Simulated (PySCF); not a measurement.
## Geometry relaxation of CH8NOSi2

The run: geometry relaxation of CH8NOSi2, multiplicity 2. Method and program: PBE0-D3(BJ)/def2-SVP geometry optimisation, gas phase (PySCF 2.14.0).

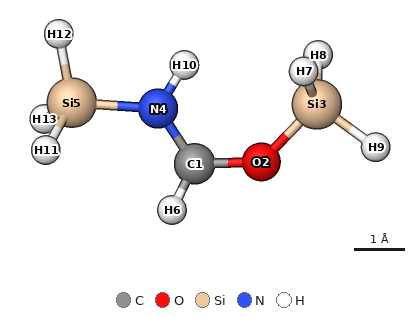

*The structure as given in the input (ball-and-stick view, seen on its broad side; atoms are numbered from 1 in the order of the input).*

Bond lengths as drawn: C–H 1.05 Å, C–N 1.35 Å, C–O 1.36 Å, H–N 1.02 Å, H–Si 1.45 to 1.48 Å, N–Si 1.74 Å and O–Si 1.64 Å.

### Input file
```
{"job": {"xc": "PBE0", "basis": "def2-SVP", "d3": "d3bj", "grid": 2, "kind": "geom", "shake": 0.01}, "charge": 0, "multiplicity": 2}
C      1.018529    -0.132557     0.080850
O      1.173503     1.082568    -0.508435
Si     0.207139     2.155388    -1.277304
N     -0.224679    -0.616392     0.279555
Si    -0.650115    -2.050767     1.168711
H      1.768678    -0.406435     0.756655
H     -0.816700     2.669868    -0.382067
H     -0.435714     1.551967    -2.427986
H      1.228908     3.143837    -1.618260
H     -0.948216    -0.207068    -0.317168
H     -0.125805    -1.881189     2.543946
H     -2.098522    -2.076057     1.117790
H     -0.086796    -3.250534     0.591117
```

The first line tells a small driver script what to run in PySCF; the rest is the geometry in Å.

Machine: 1 CPU thread, shared host.

Command:
```bash
OMP_NUM_THREADS=1 python <driver script> task.json out
```

### The program's output
```
step   0  E = -751.09567907  max force = 0.041805
step   1  E = -751.10689661  max force = 0.006308
step   2  E = -751.10622946  max force = 0.012791
step   3  E = -751.10677254  max force = 0.008558
step   4  E = -751.10713527  max force = 0.005837
step   5  E = -751.10741832  max force = 0.002741
step   6  E = -751.10788343  max force = 0.003356
step   7  E = -751.10850705  max force = 0.002792
step   8  E = -751.10930131  max force = 0.002804
step   9  E = -751.11018793  max force = 0.003624
step  10  E = -751.11078149  max force = 0.003746
step  11  E = -751.11102140  max force = 0.002970
step  12  E = -751.11121206  max force = 0.001597
step  13  E = -751.11126028  max force = 0.001290
step  14  E = -751.11128828  max force = 0.000667
step  15  E = -751.11129911  max force = 0.000429
optimisation converged
```

### Trajectory as extended XYZ (Å, eV, eV/Å), 16 frames, from step=0 to step=15
```
13
Properties=species:S:1:pos:R:3:forces:R:3 step=0 energy=-20438.35446
C     1.0185   -0.1326    0.0809    0.4280   0.9528  -1.9019
O     1.1735    1.0826   -0.5084    0.6005  -0.9010   0.7970
Si    0.2071    2.1554   -1.2773    0.6881   0.2135   0.2296
N    -0.2247   -0.6164    0.2796   -2.1497  -0.1658  -0.0170
Si   -0.6501   -2.0508    1.1687    0.3377   0.9697   0.2412
H     1.7687   -0.4064    0.7567    1.4214  -0.3517   1.2772
H    -0.8167    2.6699   -0.3821   -0.6567   0.4075   0.4112
H    -0.4357    1.5520   -2.4280   -0.4551  -0.3026  -0.8026
H     1.2289    3.1438   -1.6183   -0.0267   0.6449  -0.3808
H    -0.9482   -0.2071   -0.3172    0.2333  -0.2958   0.1430
H    -0.1258   -1.8812    2.5440    0.0398  -0.1396   0.2904
H    -2.0985   -2.0761    1.1178   -0.8210  -0.1321   0.0509
H    -0.0868   -3.2505    0.5911    0.3605  -0.8999  -0.3382
13
Properties=species:S:1:pos:R:3:forces:R:3 step=1 energy=-20438.65971
C     1.0747   -0.1990    0.0057   -0.1790   0.0505  -0.2383
O     1.2491    1.0490   -0.4926    0.1722   0.3244  -0.0285
Si    0.2706    2.1747   -1.2406    0.0634  -0.1132   0.0464
N    -0.2339   -0.6311    0.2223    0.0360  -0.0013   0.3098
Si   -0.6877   -2.0096    1.1929   -0.0279  -0.0055  -0.0209
H     1.8105   -0.4602    0.7742   -0.0092  -0.0833   0.0473
H    -0.8008    2.6788   -0.3298   -0.0159   0.0097   0.0303
H    -0.3886    1.5735   -2.4403   -0.0397  -0.0304  -0.0309
H     1.1511    3.2974   -1.6645    0.0065  -0.0631   0.0512
H    -0.9231   -0.2751   -0.4294   -0.0282  -0.0636  -0.1674
H    -0.1934   -1.8566    2.5934    0.0288   0.0410  -0.0017
H    -2.1753   -2.0680    1.1613   -0.0372   0.0216  -0.0037
H    -0.1412   -3.2908    0.6551    0.0301  -0.0867   0.0064
13
Properties=species:S:1:pos:R:3:forces:R:3 step=2 energy=-20438.64155
C     0.9953   -0.1796   -0.0257    0.5764  -0.5184   0.1569
O     1.2432    1.0604   -0.5189   -0.3670   0.0047   0.1254
Si    0.3053    2.2291   -1.2431   -0.1412   0.0061  -0.0190
N    -0.2888   -0.6775    0.2019   -0.1016   0.6578  -0.1786
Si   -0.6781   -2.0451    1.2157    0.0253   0.0298   0.0509
H     1.7323   -0.4623    0.7356    0.0142  -0.0830  -0.0236
H    -0.7127    2.7902   -0.3020   -0.0013   0.0018  -0.0030
H    -0.4180    1.6632   -2.4266   -0.0084  -0.0027   0.0072
H     1.2422    3.2955   -1.6800    0.0137  -0.0051   0.0038
H    -0.9860   -0.3937   -0.4798   -0.0262  -0.1052  -0.0968
H    -0.2107   -1.7916    2.6117    0.0125   0.0024  -0.0057
H    -2.1620   -2.1832    1.1678    0.0056   0.0113  -0.0174
H    -0.0501   -3.3227    0.7509   -0.0019   0.0006  -0.0001
13
Properties=species:S:1:pos:R:3:forces:R:3 step=3 energy=-20438.65633
C     1.0283   -0.1819   -0.0067    0.3019  -0.2825   0.0344
O     1.2476    1.0615   -0.5042   -0.1748   0.0654   0.0963
Si    0.2920    2.2030   -1.2494   -0.0791  -0.0217  -0.0185
N    -0.2658   -0.6523    0.2226   -0.0672   0.4401  -0.0288
Si   -0.6815   -2.0356    1.2040    0.0137   0.0090   0.0158
H     1.7624   -0.4496    0.7625    0.0132  -0.0951  -0.0084
H    -0.7608    2.7361   -0.3311   -0.0056   0.0034   0.0078
H    -0.3905    1.6143   -2.4449   -0.0192  -0.0090  -0.0013
H     1.2037    3.2970   -1.6738    0.0103  -0.0180   0.0184
H    -0.9666   -0.3226   -0.4338   -0.0122  -0.1036  -0.1076
H    -0.1854   -1.8438    2.5997    0.0160   0.0150  -0.0046
H    -2.1690   -2.1285    1.1760   -0.0050   0.0176  -0.0098
H    -0.1025   -3.3148    0.6867    0.0080  -0.0206   0.0064
13
Properties=species:S:1:pos:R:3:forces:R:3 step=4 energy=-20438.66620
C     1.0499   -0.1885   -0.0064    0.1429  -0.1683  -0.0454
O     1.2550    1.0584   -0.5011   -0.0331   0.0794   0.0889
Si    0.2816    2.1883   -1.2407   -0.0662  -0.0189  -0.0078
N    -0.2504   -0.6436    0.2161   -0.0573   0.3002   0.0406
Si   -0.6850   -2.0213    1.1971    0.0002   0.0022   0.0142
H     1.7826   -0.4586    0.7637   -0.0004  -0.0736  -0.0076
H    -0.7747    2.7057   -0.3174   -0.0046   0.0033   0.0046
H    -0.3976    1.5928   -2.4350   -0.0183  -0.0090   0.0004
H     1.1780    3.2945   -1.6657    0.0091  -0.0146   0.0147
H    -0.9444   -0.3073   -0.4446    0.0106  -0.1106  -0.0997
H    -0.1933   -1.8316    2.5947    0.0155   0.0133  -0.0044
H    -2.1732   -2.0984    1.1617   -0.0042   0.0139  -0.0065
H    -0.1167   -3.3077    0.6851    0.0058  -0.0173   0.0079
13
Properties=species:S:1:pos:R:3:forces:R:3 step=5 energy=-20438.67390
C     1.0779   -0.1973   -0.0113   -0.0339  -0.0361  -0.1137
O     1.2705    1.0552   -0.4985    0.1226   0.0650   0.0851
Si    0.2686    2.1676   -1.2254   -0.0647   0.0060  -0.0007
N    -0.2303   -0.6331    0.2024   -0.0447   0.1409   0.1004
Si   -0.6899   -2.0000    1.1874   -0.0114   0.0000   0.0194
H     1.8057   -0.4724    0.7621   -0.0071  -0.0515  -0.0105
H    -0.7894    2.6616   -0.2908   -0.0003   0.0029  -0.0022
H    -0.4106    1.5629   -2.4158   -0.0125  -0.0061   0.0057
H     1.1419    3.2908   -1.6521    0.0066  -0.0052   0.0041
H    -0.9140   -0.2930   -0.4678    0.0340  -0.1248  -0.0902
H    -0.2060   -1.8033    2.5868    0.0113   0.0056  -0.0040
H    -2.1789   -2.0574    1.1392    0.0001   0.0072  -0.0012
H    -0.1334   -3.2988    0.6915    0.0001  -0.0038   0.0076
13
Properties=species:S:1:pos:R:3:forces:R:3 step=6 energy=-20438.68656
C     1.0954   -0.2123   -0.0402   -0.0866   0.0395  -0.0469
O     1.2922    1.0497   -0.5061    0.1726  -0.0457   0.0902
Si    0.2606    2.1554   -1.1984   -0.1226   0.0588   0.0009
N    -0.2183   -0.6372    0.1654   -0.0391   0.0961   0.0317
Si   -0.6939   -1.9751    1.1827   -0.0144   0.0058   0.0472
H     1.8106   -0.4949    0.7430    0.0074  -0.0543  -0.0387
H    -0.7815    2.6282   -0.2342    0.0111   0.0026  -0.0183
H    -0.4411    1.5543   -2.3793    0.0053   0.0063   0.0180
H     1.1170    3.2889   -1.6274    0.0039   0.0200  -0.0218
H    -0.8877   -0.3251   -0.5341    0.0621  -0.1443  -0.0636
H    -0.2317   -1.7231    2.5810    0.0005  -0.0130  -0.0039
H    -2.1825   -2.0328    1.1082    0.0146  -0.0050   0.0044
H    -0.1272   -3.2931    0.7471   -0.0147   0.0331   0.0010
13
Properties=species:S:1:pos:R:3:forces:R:3 step=7 energy=-20438.70353
C     1.1153   -0.2293   -0.0715   -0.1066   0.1120  -0.0056
O     1.3208    1.0409   -0.5174    0.1436  -0.0746   0.0544
Si    0.2515    2.1438   -1.1625   -0.1098   0.0602   0.0321
N    -0.2039   -0.6456    0.1180    0.0030   0.0354   0.0236
Si   -0.7001   -1.9429    1.1787   -0.0115   0.0309   0.0575
H     1.8201   -0.5230    0.7175    0.0061  -0.0570  -0.0529
H    -0.7583    2.6024   -0.1589    0.0174   0.0079  -0.0134
H    -0.4906    1.5430   -2.3183    0.0144   0.0084   0.0063
H     1.0833    3.2868   -1.6158   -0.0012   0.0091  -0.0255
H    -0.8504   -0.3798   -0.6208    0.0533  -0.1313  -0.0729
H    -0.2775   -1.6240    2.5756   -0.0057  -0.0165  -0.0009
H    -2.1852   -2.0153    1.0629    0.0081  -0.0091   0.0091
H    -0.1127   -3.2742    0.8202   -0.0110   0.0246  -0.0118
13
Properties=species:S:1:pos:R:3:forces:R:3 step=8 energy=-20438.72514
C     1.1379   -0.2462   -0.1088   -0.0453   0.1442   0.0581
O     1.3543    1.0305   -0.5369    0.0289  -0.0843   0.0139
Si    0.2387    2.1328   -1.1149   -0.0601   0.0282   0.0529
N    -0.1837   -0.6634    0.0577    0.0113   0.0188  -0.0142
Si   -0.7089   -1.9037    1.1734    0.0058   0.0551   0.0525
H     1.8338   -0.5500    0.6841    0.0070  -0.0645  -0.0549
H    -0.7144    2.5872   -0.0572    0.0185   0.0109   0.0006
H    -0.5643    1.5314   -2.2283    0.0171   0.0133  -0.0086
H     1.0394    3.2797   -1.6141   -0.0043  -0.0017  -0.0214
H    -0.7966   -0.4667   -0.7297    0.0341  -0.1070  -0.0704
H    -0.3490   -1.4980    2.5648   -0.0091  -0.0118   0.0016
H    -2.1860   -2.0079    0.9996   -0.0009  -0.0058   0.0089
H    -0.0892   -3.2428    0.9180   -0.0031   0.0045  -0.0191
13
Properties=species:S:1:pos:R:3:forces:R:3 step=9 energy=-20438.74927
C     1.1628   -0.2701   -0.1558    0.0399   0.1864   0.0895
O     1.3902    1.0112   -0.5680   -0.0906  -0.0804  -0.0346
Si    0.2212    2.1177   -1.0448    0.0036  -0.0249   0.0293
N    -0.1600   -0.6947   -0.0321    0.0092  -0.0118  -0.0316
Si   -0.7200   -1.8464    1.1610   -0.0069   0.0520   0.0304
H     1.8466   -0.5845    0.6426    0.0106  -0.0695  -0.0387
H    -0.6360    2.5767    0.0879    0.0140   0.0061   0.0219
H    -0.6694    1.5240   -2.0924    0.0168   0.0267  -0.0181
H     0.9799    3.2627   -1.6120   -0.0033  -0.0055  -0.0039
H    -0.7183   -0.6056   -0.8781    0.0213  -0.0621  -0.0395
H    -0.4558   -1.3121    2.5296   -0.0076   0.0006  -0.0007
H    -2.1799   -2.0158    0.9127   -0.0128  -0.0030   0.0092
H    -0.0494   -3.1801    1.0572    0.0057  -0.0145  -0.0129
13
Properties=species:S:1:pos:R:3:forces:R:3 step=10 energy=-20438.76542
C     1.2132   -0.3045   -0.2265    0.0972   0.1926   0.1804
O     1.4291    0.9815   -0.6285   -0.1771  -0.1047  -0.0578
Si    0.1921    2.0824   -0.9460    0.0404  -0.0409  -0.0509
N    -0.1044   -0.7542   -0.1520   -0.0212  -0.0631  -0.0932
Si   -0.7479   -1.7526    1.1360    0.0397   0.0389   0.0079
H     1.8923   -0.6251    0.5731    0.0297  -0.0471  -0.0294
H    -0.5277    2.5131    0.2882    0.0102  -0.0206   0.0337
H    -0.8020    1.5200   -1.9122    0.0209   0.0377  -0.0110
H     0.8781    3.2454   -1.5686    0.0075   0.0054   0.0203
H    -0.5760   -0.8211   -1.0517   -0.0362   0.0083  -0.0104
H    -0.6222   -1.0299    2.4351   -0.0068   0.0041   0.0057
H    -2.1754   -2.0093    0.7908   -0.0064   0.0064   0.0017
H    -0.0373   -3.0629    1.2700    0.0020  -0.0168   0.0030
13
Properties=species:S:1:pos:R:3:forces:R:3 step=11 energy=-20438.77195
C     1.1992   -0.3237   -0.2483    0.0649   0.1492   0.0647
O     1.4186    0.9593   -0.6495   -0.1527  -0.0555  -0.0672
Si    0.1924    2.0820   -0.9363    0.0821  -0.0198   0.0035
N    -0.1178   -0.7782   -0.1877    0.0213  -0.0641   0.0096
Si   -0.7450   -1.7285    1.1438   -0.0252   0.0217  -0.0122
H     1.8853   -0.6587    0.5394    0.0135  -0.0223  -0.0215
H    -0.5208    2.4693    0.3166   -0.0048  -0.0212   0.0140
H    -0.8025    1.5816   -1.9323    0.0067  -0.0058  -0.0107
H     0.8974    3.2616   -1.5053    0.0049  -0.0039   0.0201
H    -0.5785   -0.8898   -1.0889   -0.0075   0.0299  -0.0098
H    -0.6354   -0.9478    2.4104    0.0024   0.0066  -0.0022
H    -2.1681   -2.0243    0.8110   -0.0128  -0.0039   0.0066
H    -0.0128   -3.0199    1.3347    0.0073  -0.0111   0.0052
13
Properties=species:S:1:pos:R:3:forces:R:3 step=12 energy=-20438.77714
C     1.2159   -0.3379   -0.2813   -0.0298  -0.0024   0.0644
O     1.4108    0.9430   -0.6861    0.0023   0.0260  -0.0749
Si    0.1799    2.0685   -0.9230    0.0536   0.0067   0.0821
N    -0.0960   -0.8085   -0.2103    0.0077  -0.0736  -0.0197
Si   -0.7544   -1.6940    1.1504    0.0235   0.0291  -0.0037
H     1.9310   -0.6831    0.4755   -0.0119   0.0136  -0.0161
H    -0.5433    2.3602    0.3510   -0.0198   0.0008  -0.0203
H    -0.7975    1.6306   -1.9628   -0.0088  -0.0278  -0.0148
H     0.8852    3.2878   -1.4007   -0.0027  -0.0059   0.0054
H    -0.5487   -0.9516   -1.1115   -0.0157   0.0325  -0.0053
H    -0.6623   -0.8549    2.3809    0.0024  -0.0007   0.0045
H    -2.1751   -1.9973    0.8108    0.0038   0.0007  -0.0056
H    -0.0333   -2.9799    1.4146   -0.0047   0.0010   0.0040
13
Properties=species:S:1:pos:R:3:forces:R:3 step=13 energy=-20438.77845
C     1.2182   -0.3439   -0.2925   -0.0460  -0.0243   0.0154
O     1.4115    0.9367   -0.6965    0.0526   0.0275  -0.0394
Si    0.1773    2.0603   -0.9126   -0.0065   0.0075   0.0344
N    -0.0932   -0.8161   -0.2235    0.0275  -0.0663  -0.0089
Si   -0.7526   -1.6785    1.1503   -0.0048   0.0151   0.0010
H     1.9382   -0.6936    0.4568   -0.0095   0.0077  -0.0003
H    -0.5594    2.3195    0.3604   -0.0107   0.0052  -0.0125
H    -0.7888    1.6326   -1.9688   -0.0048  -0.0062  -0.0031
H     0.8777    3.2932   -1.3602   -0.0016   0.0025   0.0016
H    -0.5480   -0.9612   -1.1237    0.0005   0.0301   0.0121
H    -0.6565   -0.8216    2.3684    0.0032  -0.0014   0.0001
H    -2.1746   -1.9808    0.8151    0.0014  -0.0025  -0.0002
H    -0.0378   -2.9638    1.4344   -0.0014   0.0052  -0.0001
13
Properties=species:S:1:pos:R:3:forces:R:3 step=14 energy=-20438.77921
C     1.2242   -0.3480   -0.3016   -0.0286  -0.0197  -0.0063
O     1.4146    0.9337   -0.7057    0.0341   0.0149  -0.0012
Si    0.1731    2.0526   -0.9043   -0.0249   0.0058  -0.0156
N    -0.0847   -0.8252   -0.2317    0.0325  -0.0343  -0.0116
Si   -0.7516   -1.6677    1.1498   -0.0112   0.0058   0.0075
H     1.9475   -0.6974    0.4439   -0.0005   0.0000   0.0120
H    -0.5763    2.2877    0.3655    0.0009   0.0006   0.0036
H    -0.7839    1.6313   -1.9723   -0.0013   0.0049   0.0051
H     0.8651    3.2981   -1.3293   -0.0002   0.0025   0.0005
H    -0.5434   -0.9640   -1.1305   -0.0044   0.0197   0.0064
H    -0.6507   -0.7994    2.3594    0.0013   0.0005  -0.0005
H    -2.1751   -1.9641    0.8155   -0.0003  -0.0017   0.0009
H    -0.0468   -2.9548    1.4488    0.0026   0.0009  -0.0007
13
Properties=species:S:1:pos:R:3:forces:R:3 step=15 energy=-20438.77950
C     1.2296   -0.3497   -0.3054   -0.0047  -0.0017  -0.0098
O     1.4171    0.9334   -0.7101    0.0055  -0.0018   0.0124
Si    0.1694    2.0477   -0.9001   -0.0177   0.0015  -0.0221
N    -0.0770   -0.8317   -0.2367    0.0219  -0.0173  -0.0104
Si   -0.7509   -1.6628    1.1481   -0.0070   0.0030   0.0062
H     1.9523   -0.6957    0.4423    0.0001  -0.0011   0.0097
H    -0.5812    2.2726    0.3708    0.0050  -0.0016   0.0078
H    -0.7873    1.6267   -1.9688    0.0009   0.0070   0.0043
H     0.8539    3.2995   -1.3188    0.0000   0.0001  -0.0013
H    -0.5384   -0.9632   -1.1350   -0.0056   0.0121   0.0035
H    -0.6481   -0.7880    2.3531   -0.0008   0.0008  -0.0006
H    -2.1750   -1.9550    0.8123   -0.0007  -0.0007   0.0009
H    -0.0524   -2.9509    1.4560    0.0029  -0.0003  -0.0008
```

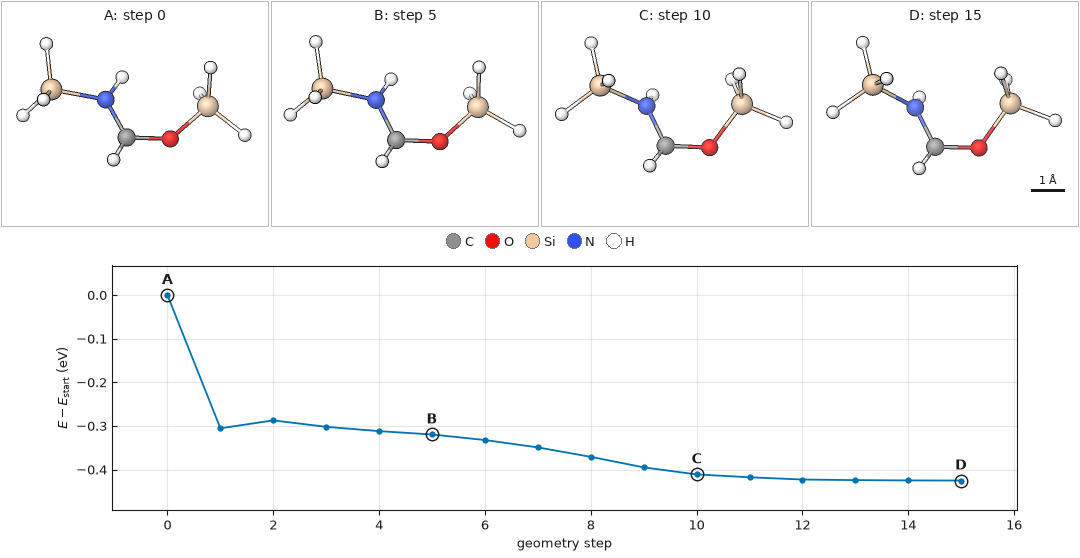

*Frames of the relaxation (ball-and-stick view, seen at a tilt) above the curves, on which the letters mark them (steps are counted from 0).*

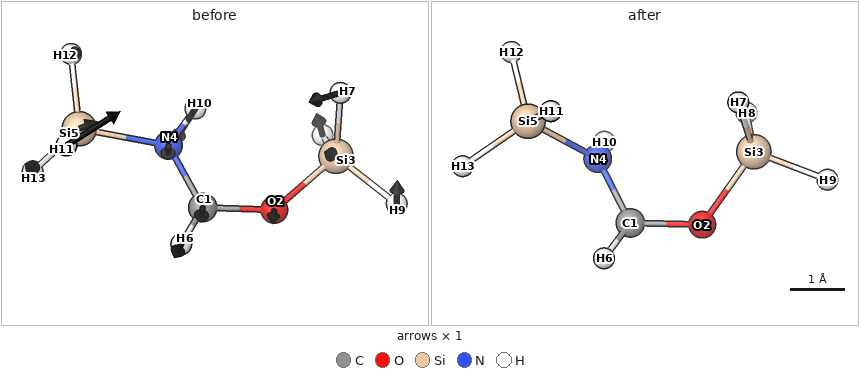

*Before (left) and after (right) the relaxation, at one scale (ball-and-stick view, seen at a tilt). The black arrows give the displacements, at true length.*

Over 15 geometry steps the energy falls by 0.425 eV. Largest force component: 2.1 eV/Å at the start, 0.022 eV/Å at the end. The atom that moves furthest after the best rigid fit is H11 (1.21 Å). Largest moves by element: H 1.21 Å, N 0.58 Å, C 0.49 Å, Si 0.40 Å, O 0.34 Å. Among the contacts that change: Si5–H13 1.446 → 1.497 Å, C1–H6 1.046 → 1.096 Å, O2–Si3 1.636 → 1.684 Å, C1–N4 1.349 → 1.394 Å. Among the angles that change: C1–O2–Si3 136.3° → 123.8°, O2–Si3–H9 98.1° → 104.3°, H8–Si3–H9 114.0° → 109.3°. (Atoms are counted from 1 in the order of the input.)

### Key numbers

- outcome: converged
- total energy: −751.111299 hartree
- ⟨S²⟩: 0.753
- dipole moment: 1.40 D
- point group: C1
- wall time: 3 min
- peak memory: 0.65 GiB

Hardware: one thread of Arm Neoverse V1. The machine was shared with other jobs.
